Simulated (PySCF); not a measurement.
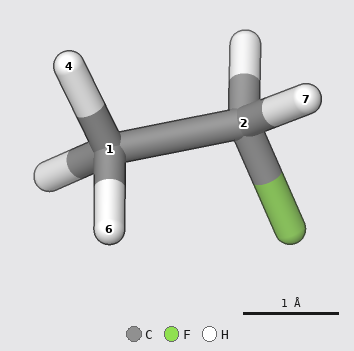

C2H5F, before the relaxation. The picture is a stick view, seen at a tilt.

The start comes from MMFF94s.

Computed with PBE0-D3(BJ)/def2-SVP geometry optimisation, gas phase in PySCF 2.14.0, density-fitted response routines.

```xyz
8

C     0.7587    0.0896    0.0529
C    -0.7305   -0.1541   -0.0063
F    -1.3070    0.8339   -0.7403
H     1.2598   -0.6871    0.6369
H     1.1829    0.1035   -0.9558
H     0.9676    1.0637    0.5058
H    -1.1746   -0.1392    0.9926
H    -0.9569   -1.1103   -0.4856
```

### What does the optimiser find from here?

The energy falls by 0.39 kcal/mol in 3 geometry steps. F3 moves most after the best rigid fit: 0.033 Å. Largest moves by element: F 0.033 Å, H 0.018 Å, C 0.013 Å. Among the contacts that change: C2–F3 1.359 → 1.374 Å, C1–H4 1.093 → 1.100 Å.

Final geometry:

```xyz
8

C     0.7601    0.0950    0.0493
C    -0.7261   -0.1438   -0.0126
F    -1.3378    0.8427   -0.7482
H     1.2530   -0.6913    0.6406
H     1.1965    0.0935   -0.9605
H     0.9778    1.0670    0.5163
H    -1.1707   -0.1462    0.9981
H    -0.9529   -1.1168   -0.4830
```

The PBE0-D3(BJ)/def2-SVP geometry optimisation behind this (8 atoms in its input) took 7.4 s of wall time on one thread (processor not recorded).
